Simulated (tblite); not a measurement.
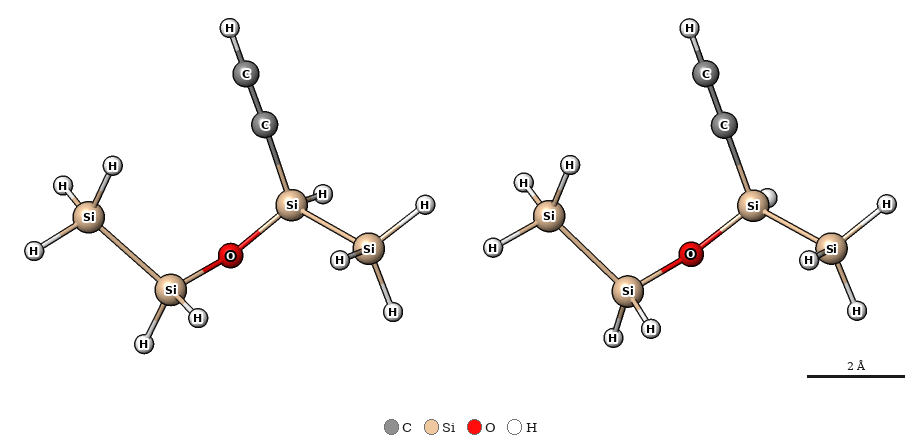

Two geometries of C2H10OSi4, drawn at one scale. One is the start of a relaxation, the other its converged end. The picture is a ball-and-stick view, seen from a free direction.

All numbers below come from tblite 0.8.0, GFN2-xTB geometry optimisation, gas phase. 

Q: Which geometry has the lower energy?

A: The right one is the relaxed one. After 64 geometry steps the energy has fallen by 0.265 eV. An H atom moves most after the best rigid fit: 0.33 Å. Largest moves by element: H 0.33 Å, O 0.31 Å, Si 0.09 Å, C 0.04 Å. Near-neighbour distances that change, for instance: Si–Si 2.343 → 2.304 Å, O–Si 1.663 → 1.624 Å, H–Si 1.499 → 1.469 Å, C–Si 1.884 → 1.860 Å. Bond angles that change, for instance: Si–O–Si 139.6° → 157.4°, Si–Si–H 108.4° → 119.2°, Si–Si–H 109.7° → 116.7°.

The GFN2-xTB geometry optimisation behind this (17 atoms in its input) took 0.63 s of wall time on one thread of Arm Neoverse V1, with a peak memory of 0.18 GiB. The host was shared with other jobs, which can slow a run.
